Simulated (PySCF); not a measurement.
```xyz
21
charge 0, multiplicity 1
C    -2.4772   -1.1239   -1.0549
C    -1.5966   -0.3421   -2.0093
S    -0.6415    0.9915   -1.2744
C    -1.2941    1.2296    0.4303
C    -1.7329    2.6741    0.7497
C    -0.1072    0.7803    1.2968
C     0.5665   -0.4744    1.1160
H    -3.4871   -0.6321   -0.9559
H    -2.6570   -2.1156   -1.4090
H    -1.9550   -1.2654    0.0036
H    -0.8725   -1.0366   -2.4156
H    -2.1900    0.1880   -2.7482
H    -2.1261    0.6571    0.5007
H    -2.1459    3.1924   -0.0943
H    -0.8720    3.3823    0.8979
H    -2.4947    2.8049    1.5197
H     0.6304    1.6105    1.2009
H    -0.4881    0.8737    2.3684
H     0.9699   -0.3800    0.1049
H     1.3290   -0.7431    1.8844
H    -0.2764   -1.1116    0.9944
```

Geometry: a frame of a GFN2-xTB molecular-dynamics simulation, not a minimum.

What structure does this define?

It has 21 atoms: 6 carbon, 14 hydrogen and 1 sulfur (C6H14S). SMILES: `CCS[C@H](C)CC`. It has no ring. Among its groups: thioether. Coordination, clear cases only: 5 C tetrahedral; 1 S bent.

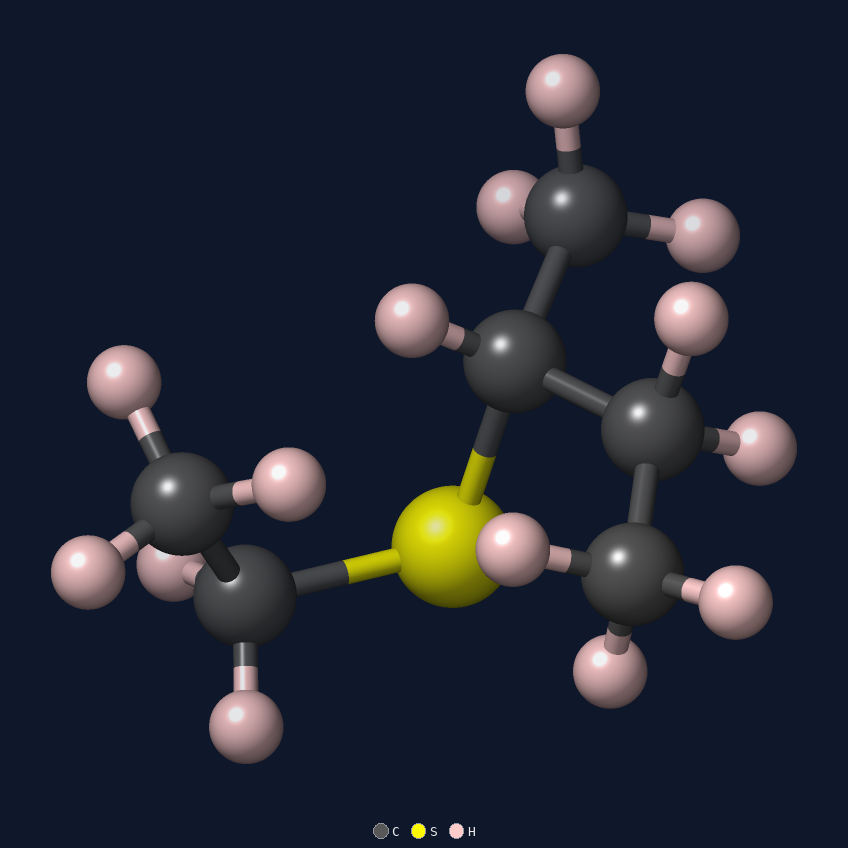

Run time: the PBE0/pcSseg-1 NMR shielding run behind this (21 atoms in its input) needed 48 s of wall time on one thread of Intel Xeon Platinum 8259CL, with a peak memory of 1 GiB. The host was shared, so the time is rough.
